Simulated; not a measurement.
## Geometry relaxation of Ti₃Al (part 1 of 2)

- system: Ti₃Al (16 atoms in the cell)
- method: DFT PBE, scalar-relativistic, plane waves, PAW, no spin polarisation

The structure was built on a prototype by a generator; it need not be a known phase. It belongs to a series of runs on one base structure; here: elements placed on the fcc lattice at random, relaxed further on a centred mesh. Figures and captions count atoms from 1; the log counts them from 0 in places.

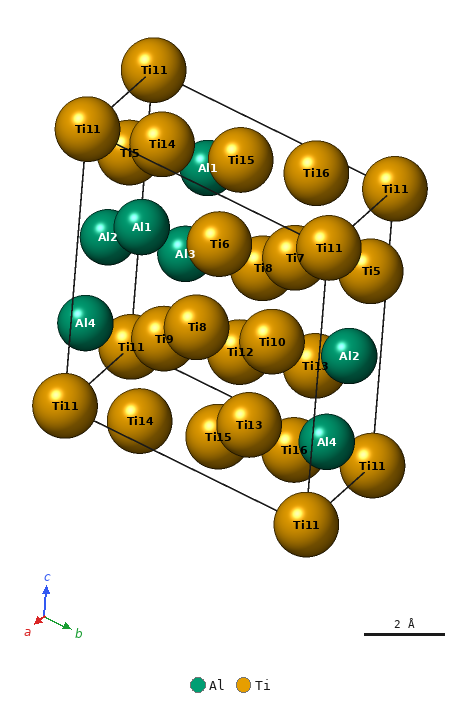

**Figure 1.** The input geometry (spheres-only view of the cell of the calculation, seen slightly off an axis; atoms are numbered from 1 in the order of the input). An atom can appear more than once, as a periodic image.

Key numbers:

- outcome: converged
- space group (tolerance 0.01 Å): C2/m (12)
- electrons treated: 156
- free energy: −32148.2330 eV
- Fermi energy: 11.950 eV
- gap on the k-point mesh: none (metallic)
- pressure: −0.01 GPa
- final volume: 272.23 Å³
- largest force (length of the vector) at the end: 0.014 eV/Å
- final cell: a = 7.159 Å, b = 7.000 Å, c = 7.065 Å, α = 109.20°, β = 110.11°, γ = 109.19°
- hardware: 4 threads of Arm Neoverse V1, 24 GiB of memory available, shared host
- wall time: 2.2 min (CPU time 8.6 min)
- peak memory: 1.3 GiB

Input:
```yaml
crystal:
  lattice:
    - [-4.1218165228, 4.183751339, -4.1218633096]
    - [4.0365528503, 4.0132384816, 4.0366141246]
    - [4.1183695949, -4.098502154, -4.0331671968]
  atoms:
    - { symbol: Al, position: [0.002850198, 0.2515152263, 0.7556778186] }
    - { symbol: Al, position: [0.4922833175, 0.9954182469, 0.499939081] }
    - { symbol: Al, position: [0.257691317, 0.2519990319, 0.4999647876] }
    - { symbol: Al, position: [0.7470176932, 0.9957399223, 0.2442294298] }
    - { symbol: Ti, position: [0.2432297956, 0.9924851448, 0.7516974848] }
    - { symbol: Ti, position: [0.7584604889, 0.5065411219, 0.7515305132] }
    - { symbol: Ti, position: [0.5004515591, 0.7491098188, 0.7510619783] }
    - { symbol: Ti, position: [0.9993626817, 0.5015210017, 0.4998412183] }
    - { symbol: Ti, position: [0.5068075107, 0.2549057228, 0.2482659905] }
    - { symbol: Ti, position: [0.7504499614, 0.7459696456, 0.500063749] }
    - { symbol: Ti, position: [0.000509117, 0.0032612681, 0.0025097508] }
    - { symbol: Ti, position: [0.2493712808, 0.4979999803, 0.2488564194] }
    - { symbol: Ti, position: [0.991481787, 0.7407657209, 0.2482246238] }
    - { symbol: Ti, position: [0.7493908099, 0.2439699624, 0.9972699068] }
    - { symbol: Ti, position: [0.4981937199, 0.5007298348, 0.9975792886] }
    - { symbol: Ti, position: [0.2518137934, 0.7465943995, 0.0024155024] }
  symmetry: { detect: false }
basis:
  ecutwfc: 420
kpoints:
  mp_grid: { grid: [4, 4, 4] }
hamiltonian:
  xc: pbe
scf:
  occupations: { method: gaussian, width: 0.1 }
  lower_state_search: "off"
output:
  forces: true
  stress: true
  eigenvalues: true
relax:
  adjacent_minimum: "off"
  f_tol: 0.04
  max_steps: 25
  cell: { stress_tol: 0.3 }
```

Launch command:
```bash
dft run input.yaml --threads 4 --pin off --max-ram 9216MiB --backend cpu --events-out ev --progress --plain --runs-dir out
```

What the program printed:
```
Engine: dft, aarch64-unknown-linux-gnu
Pseudopotentials: kind: paw
Pseudopotential: Al, paw, valence charge 3, recommended cutoff 420 eV (normal), Al.paw
Pseudopotential: Ti, paw, valence charge 12, recommended cutoff 420 eV (normal), Ti.paw
Functional definition: PBE
  parameter kappa = 0.804
  parameter beta = 0.06672455060314922
  exchange = pbe_x(kappa = kappa, mu = beta*pi^2/3)
  correlation = pbe_c(beta = beta)
Crystal: 16 atoms, lattice volume = 272.506 Å³
Basis set: ecut = 420 eV, 5337 PW (Γ), exchange–correlation on 96×96×96 points (8 copies of the dense FFT grid, shifted against one another)
Bands: 94, of which v1, the nominal top of the filled ones, is band 78 counted from 1 (77 counted from 0)
Symmetry: 1 space group operations
k-points: 36 of 64 (time reversal used)
Non-local potential: Al, projectors of the file, l = 0: 2, l = 1: 2, l = 2: 1
Non-local potential: Ti, projectors of the file, l = 0: 3, l = 1: 2, l = 2: 3, l = 3: 1
PAW form: soft (Blöchl's): semilocal exchange-correlation on the pseudo side does not see the compensation charge
PAW one-centre angular grid: Al, 110 points (default); XC on 64 Gauss nodes
PAW one-centre angular grid: Ti, 590 points (default); XC on 64 Gauss nodes
Initial density: superposition of atomic densities (neutral atoms: chi_scale 0, normalization atom), corrected by the library's trained network
Initial wavefunctions: pseudopotential atomic-orbital guess
Functional: x = pbe(κ = 0.804, μ = 0.2195149727645171), c = pbe(β = 0.06672455060314922)
SCF iter   1: F=—  HF=-32148.228326 eV  |F-HF|=—  |Δ(HF+E_count)|=         —  Δρ=4.77e-3  dr2=1.19e-1  ethr=1.77e-3  ⟨swp⟩=6.8  Hψ=14005  notcnv=0
preconditioner: auto → Kerker (q_TF=auto, 2.486 Å⁻¹)  [metal: Δε(μ)=0.004 eV  Ē_g=2.852 eV  σ=0.100 eV  W_gap=0.02  n_scr=78 (ndim 8)  ℏωp=17.4 eV  f_vac=0.000  D(μ)=20.77/eV (n_scr^D=226)]
SCF iter   2: F=—  HF=-32148.225454 eV  |F-HF|=—  |Δ(HF+E_count)|=   2.87e-3  Δρ=2.58e-3  dr2=2.92e-2  ethr=7.61e-5  ⟨swp⟩=1.4  Hψ=3961  notcnv=0
SCF iter   3: F=—  HF=-32148.223482 eV  |F-HF|=—  |Δ(HF+E_count)|=   1.97e-3  Δρ=5.71e-4  dr2=1.31e-3  ethr=1.87e-5  ⟨swp⟩=2.0  Hψ=4082  notcnv=0
SCF iter   4: F=—  HF=-32148.223342 eV  |F-HF|=—  |Δ(HF+E_count)|=   1.41e-4  Δρ=2.02e-4  dr2=1.19e-4  ethr=8.39e-7  ⟨swp⟩=2.0  Hψ=4284  notcnv=0
SCF iter   5: F=—  HF=-32148.223311 eV  |F-HF|=—  |Δ(HF+E_count)|=   3.06e-5  Δρ=4.86e-5  dr2=7.30e-6  ethr=7.63e-8  ⟨swp⟩=2.0  Hψ=5254  notcnv=0
SCF iter   6: F=—  HF=-32148.223227 eV  |F-HF|=—  |Δ(HF+E_count)|=   8.43e-5  Δρ=1.37e-5  dr2=6.79e-7  ethr=4.68e-9  ⟨swp⟩=2.0  Hψ=4326  notcnv=0
SCF iter   7: F=-32148.223227 eV  HF=-32148.223227 eV  |F-HF|=1.64e-8  |Δ(HF+E_count)|=   9.61e-8  Δρ=3.25e-6  dr2=3.16e-8  ethr=6.41e-11  ⟨swp⟩=9.4  Hψ=12280  notcnv=0
SCF 1 converged in 7 iterations: F = -32148.223227 eV  dr2 = 3.16e-8
  greatest PAW one-centre occupation: 0.999 electrons in one spin orbital (limit 2), on the Ti atom at site 9 (counted from 0), in its partial waves of l = 0
relax step   1: F+E_penalty+E_count = -32148.22322670 eV  Δ(F+E_penalty+E_count) = +0.000e0 eV  max|allowed force component| = 9.485e-2 eV/Å  Δτ_max = 0.0000 Å  P = -0.082 GPa  Ω = 272.506 Å³  (7 SCF iters, dr2 threshold 1.00e-7 eV, accepted)
Crystal: 16 atoms, lattice volume = 271.751 Å³
Initial density: handed on by an earlier stage of this run
Initial wavefunctions: those handed on with the density
iter 1 solved again at ethr=3.50e-5 eV; its pass at ethr=3.10e-3 eV (dr2=5.46e-2 eV) is discarded
SCF iter   1: F=—  HF=-32148.233923 eV  |F-HF|=—  |Δ(HF+E_count)|=         —  Δρ=2.85e-3  dr2=5.54e-2  ethr=3.50e-5  ⟨swp⟩=1.1  Hψ=15823  notcnv=0
preconditioner: auto → Kerker (q_TF=auto, 2.487 Å⁻¹)  [metal: Δε(μ)=0.007 eV  Ē_g=2.859 eV  σ=0.100 eV  W_gap=0.04  n_scr=78 (ndim 8)  ℏωp=17.4 eV  f_vac=0.000  D(μ)=20.60/eV (n_scr^D=224)]
SCF iter   2: F=—  HF=-32148.229803 eV  |F-HF|=—  |Δ(HF+E_count)|=   4.12e-3  Δρ=1.32e-3  dr2=1.08e-2  ethr=3.50e-5  ⟨swp⟩=1.0  Hψ=3384  notcnv=0
SCF iter   3: F=—  HF=-32148.228458 eV  |F-HF|=—  |Δ(HF+E_count)|=   1.34e-3  Δρ=2.80e-4  dr2=3.63e-4  ethr=6.92e-6  ⟨swp⟩=2.4  Hψ=4260  notcnv=0
SCF iter   4: F=—  HF=-32148.228336 eV  |F-HF|=—  |Δ(HF+E_count)|=   1.22e-4  Δρ=5.32e-5  dr2=8.67e-6  ethr=2.33e-7  ⟨swp⟩=2.0  Hψ=4433  notcnv=0
SCF iter   5: F=—  HF=-32148.228335 eV  |F-HF|=—  |Δ(HF+E_count)|=   1.51e-6  Δρ=1.65e-5  dr2=8.82e-7  ethr=5.55e-9  ⟨swp⟩=2.9  Hψ=6460  notcnv=0
SCF iter   6: F=-32148.228335 eV  HF=-32148.228335 eV  |F-HF|=4.50e-8  |Δ(HF+E_count)|=   1.70e-7  Δρ=4.36e-6  dr2=6.20e-8  ethr=3.60e-10  ⟨swp⟩=7.2  Hψ=13498  notcnv=0
SCF 2 converged in 6 iterations: F = -32148.228335 eV  dr2 = 6.20e-8
relax step   2: F+E_penalty+E_count = -32148.22833461 eV  Δ(F+E_penalty+E_count) = -5.108e-3 eV  max|allowed force component| = 8.906e-2 eV/Å  Δτ_max = 0.0315 Å  P = +0.191 GPa  Ω = 271.751 Å³  energy of the carried Pulay correction = +1.292e-4 eV  (6 SCF iters, dr2 threshold 5.62e-7 eV, accepted)
Crystal: 16 atoms, lattice volume = 272.231 Å³
Basis set: ecut = 420 eV, 5345 PW (Γ), exchange–correlation on 96×96×96 points (8 copies of the dense FFT grid, shifted against one another)
iter 1 solved again at ethr=7.80e-6 eV; its pass at ethr=3.10e-3 eV (dr2=1.22e-2 eV) is discarded
SCF iter   1: F=—  HF=-32148.234464 eV  |F-HF|=—  |Δ(HF+E_count)|=         —  Δρ=1.28e-3  dr2=1.24e-2  ethr=7.80e-6  ⟨swp⟩=2.0  Hψ=13112  notcnv=0
preconditioner: auto → Kerker (q_TF=auto, 2.487 Å⁻¹)  [metal: Δε(μ)=0.006 eV  Ē_g=2.856 eV  σ=0.100 eV  W_gap=0.03  n_scr=78 (ndim 8)  ℏωp=17.4 eV  f_vac=0.000  D(μ)=21.22/eV (n_scr^D=230)]
SCF iter   2: F=—  HF=-32148.233515 eV  |F-HF|=—  |Δ(HF+E_count)|=   9.50e-4  Δρ=6.01e-4  dr2=2.71e-3  ethr=7.80e-6  ⟨swp⟩=1.0  Hψ=3384  notcnv=0
SCF iter   3: F=—  HF=-32148.233151 eV  |F-HF|=—  |Δ(HF+E_count)|=   3.63e-4  Δρ=1.15e-4  dr2=6.85e-5  ethr=1.74e-6  ⟨swp⟩=2.0  Hψ=4068  notcnv=0
SCF iter   4: F=—  HF=-32148.233073 eV  |F-HF|=—  |Δ(HF+E_count)|=   7.84e-5  Δρ=2.39e-5  dr2=1.96e-6  ethr=4.39e-8  ⟨swp⟩=2.0  Hψ=4493  notcnv=0
iter 5 did not close the SCF: its close was put off for the readings that it lacked (scf_convergence_deferred on its scf_iter line)
SCF iter   5: F=-32148.233072 eV  HF=-32148.233072 eV  |F-HF|=1.04e-7  |Δ(HF+E_count)|=   3.03e-7  Δρ=7.68e-6  dr2=1.87e-7  ethr=1.26e-9  ⟨swp⟩=3.0  Hψ=6053  notcnv=0
SCF iter   6: F=-32148.233072 eV  HF=-32148.233072 eV  |F-HF|=1.11e-8  |Δ(HF+E_count)|=   3.82e-8  Δρ=2.12e-6  dr2=1.60e-8  ethr=1.20e-10  ⟨swp⟩=3.8  Hψ=12593  notcnv=0
SCF 3 converged in 6 iterations: F = -32148.233072 eV  dr2 = 1.60e-8
relax step   3: F+E_penalty+E_count = -32148.23307239 eV  Δ(F+E_penalty+E_count) = -4.738e-3 eV  max|allowed force component| = 1.331e-2 eV/Å  Δτ_max = 0.0126 Å  P = -0.008 GPa  Ω = 272.231 Å³  energy of the carried Pulay correction = +4.695e-5 eV  (6 SCF iters, dr2 threshold 4.96e-7 eV, accepted)
Initial wavefunctions: pseudopotential atomic-orbital guess (no wavefunctions were taken with the density)
iter 1 solved again at ethr=1.66e-6 eV; its pass at ethr=3.10e-3 eV (dr2=2.59e-3 eV) is discarded
SCF iter   1: F=—  HF=-32148.233082 eV  |F-HF|=—  |Δ(HF+E_count)|=         —  Δρ=4.19e-5  dr2=1.16e-7  ethr=1.66e-6  ⟨swp⟩=3.0  Hψ=20975  notcnv=0
eigensolver tolerance schedule: the retry pair's looser diagonalisation over-reported the residual by 22249.41 of it (diagonalisation noise at an unbounded share of the residual, at the tolerance the schedule requests for it); recorded, not acted on — ethr = c·dr2/N_el stays at c = 1.0e-1
preconditioner: auto → Kerker (q_TF=auto, 2.487 Å⁻¹)  [metal: Δε(μ)=0.009 eV  Ē_g=2.854 eV  σ=0.100 eV  W_gap=0.05  n_scr=78 (ndim 8)  ℏωp=17.4 eV  f_vac=0.000  D(μ)=21.08/eV (n_scr^D=230)]
SCF iter   2: F=—  HF=-32148.233032 eV  |F-HF|=—  |Δ(HF+E_count)|=   4.92e-5  Δρ=2.12e-5  dr2=3.21e-8  ethr=7.45e-11  ⟨swp⟩=3.0  Hψ=6147  notcnv=0
iter 3 did not close the SCF: its close was put off for the readings that it lacked (scf_convergence_deferred on its scf_iter line)
SCF iter   3: F=-32148.233035 eV  HF=-32148.233035 eV  |F-HF|=3.76e-9  |Δ(HF+E_count)|=   2.83e-6  Δρ=1.03e-6  dr2=1.12e-9  ethr=2.06e-11  ⟨swp⟩=2.1  Hψ=4446  notcnv=0
iter 4 did not close the SCF: its close was put off for the readings that it lacked (scf_convergence_deferred on its scf_iter line)
SCF iter   4: F=-32148.233035 eV  HF=-32148.233035 eV  |F-HF|=1.02e-10  |Δ(HF+E_count)|=   4.35e-9  Δρ=2.39e-7  dr2=2.09e-10  ethr=1.00e-12  ⟨swp⟩=1.5  Hψ=3869  notcnv=0
iter 5 did not close the SCF: its close was put off for the readings that it lacked (scf_convergence_deferred on its scf_iter line)
SCF iter   5: F=-32148.233035 eV  HF=-32148.233035 eV  |F-HF|=7.28e-12  |Δ(HF+E_count)|=  2.91e-11  Δρ=8.48e-8  dr2=2.31e-11  ethr=1.00e-12  ⟨swp⟩=1.0  Hψ=3384  notcnv=0
iter 6 did not close the SCF: its close was put off for the readings that it lacked (scf_convergence_deferred on its scf_iter line)
SCF iter   6: F=-32148.233035 eV  HF=-32148.233035 eV  |F-HF|=1.09e-11  |Δ(HF+E_count)|=  3.64e-12  Δρ=1.82e-8  dr2=8.47e-13  ethr=1.00e-12  ⟨swp⟩=1.0  Hψ=3384  notcnv=0
SCF iter   7: F=-32148.233035 eV  HF=-32148.233035 eV  |F-HF|=0.00e0  |Δ(HF+E_count)|=  3.64e-12  Δρ=5.10e-9  dr2=1.16e-13  ethr=1.00e-12  ⟨swp⟩=1.6  Hψ=7285  notcnv=0
SCF 4 converged in 7 iterations: F = -32148.233035 eV  dr2 = 1.16e-13
relax step   4: F+E_penalty+E_count = -32148.23303533 eV  Δ(F+E_penalty+E_count) = +3.706e-5 eV  max|allowed force component| = 1.332e-2 eV/Å  Δτ_max = 0.0000 Å  P = -0.008 GPa  Ω = 272.231 Å³  stress off target by 1.74e-2 GPa  SCF on the basis re-selected at this cell (its energy is not comparable with the rows above)  (7 SCF iters)
```

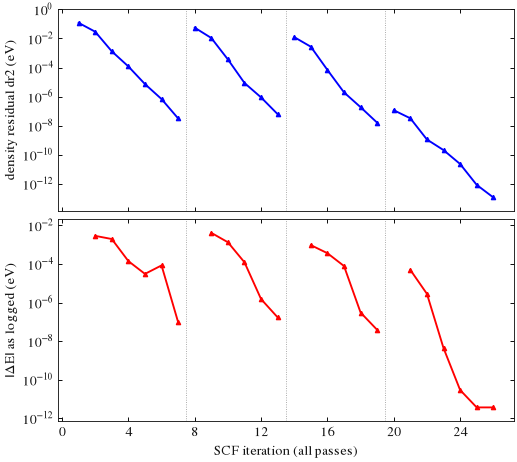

**Figure 2.** Convergence of the self-consistent field: density residual dr2 and size of the energy change against the SCF iteration. The dotted lines part the SCF passes of the relaxation: geometry steps, rejected trials and re-solves on a re-selected basis. The passes take 7, 6, 6 and 7 iterations.

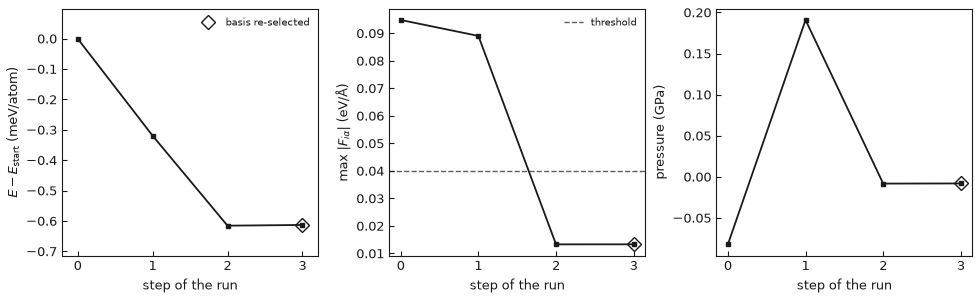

**Figure 3.** Progress of the relaxation, step by step (the first geometry is step 0 here and step 1 in the log).

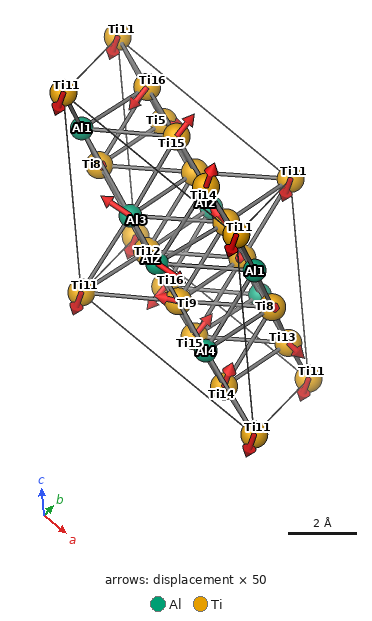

**Figure 4.** The starting structure with the displacements (without the part carried along by the change of the cell) as red arrows, magnified 50 times (ball-and-stick view of the cell of the calculation, seen slightly off an axis). The largest moves relative to the cell, 0.022 Å, are those of Al2 and Al3. Largest moves by element: Al 0.022 Å, Ti 0.019 Å. The drawn cell changes as follows: a 7.175 → 7.159 Å (−0.2 %), b 6.978 → 7.000 Å (+0.3 %), c 7.073 → 7.065 Å (−0.1 %), α 109.0° → 109.2°; the volume changes by −0.1 %. Among the contacts that change: Al2–Al3 2.833 → 2.860 Å, Al1–Al2 2.983 → 2.958 Å, Ti10–Ti11 2.896 → 2.874 Å, Ti6–Ti13 2.866 → 2.850 Å. The space group stays C2/m (No. 12). After 2 geometry steps the energy has fallen by 0.6 meV per atom. Largest force component: 0.095 eV/Å at the start, 0.013 eV/Å at the end. The pressure goes from −0.08 to −0.01 GPa. A last SCF at the same geometry on a re-selected plane-wave basis shifts the energy by +0.0 meV per atom. (Atoms are counted from 1 in the order of the input.)

```
basis re-selected at this cell: Δ(F+E_penalty+E_count) = +3.706e-5 eV, ΔP = +0.000 GPa vs the last step (what re-selecting the basis moved, of the pressure what is left beyond the Pulay correction that the steps carried, after the strain that the cell walked since its last selection, with what the two solves' SCF thresholds leave and, on support functions, any second-order correction that the steps lacked; it is no measure of the basis error at this ecutwfc). This SCF's stress stands 1.74e-2 GPa from its target on what of the cell is left free (relax.cell.stress_tol is 3.00e-1 GPa) and its largest allowed force component is 1.33e-2 eV/Å (relax.f_tol is 4.00e-2 eV/Å): within both
SCF converged after 7 iterations
Free energy (F): -32148.233035 eV
Harris-Foulkes:  -32148.233035 eV  (|F-HF|=0.00e0)
Internal energy: -32148.127644 eV  (E = F + TS)
E sigma→0 (E₀):  -32148.180340 eV
Entropy (-TS):   -0.105391 eV (-6.587 meV/atom)
Fermi energy:    11.950354 eV
--- Per-component energies (eV) ---
  E_band       = -1980.643944
  E_kinetic    = 3362.350699
  E_local      = -12142.098628  (includes V_loc(G=0)·N_el)
  E_nonlocal   = 139.755655
  E_hartree    = 5153.270314
  E_xc         = -1329.380108
  E_vxc        = -1580.229190  (∫ρ·V_xc dr)
  E_paw        = -14441.886270  (= ΣΔE_a)
  E_vpaw       = -2066.964440  (= ΣTr[D̂ρ^β])
  E_aug_tail   = 0.001355  (compensation charges beyond the density's cutoff)
  E_ewald      = -12890.140660
  E_smearing   = -0.105391  (= −TS)
  E_closure    = -0.000000  (closes the sum)
  Σ components = -32148.233035   (vs F -32148.233035, Δ=0.00e0)
```
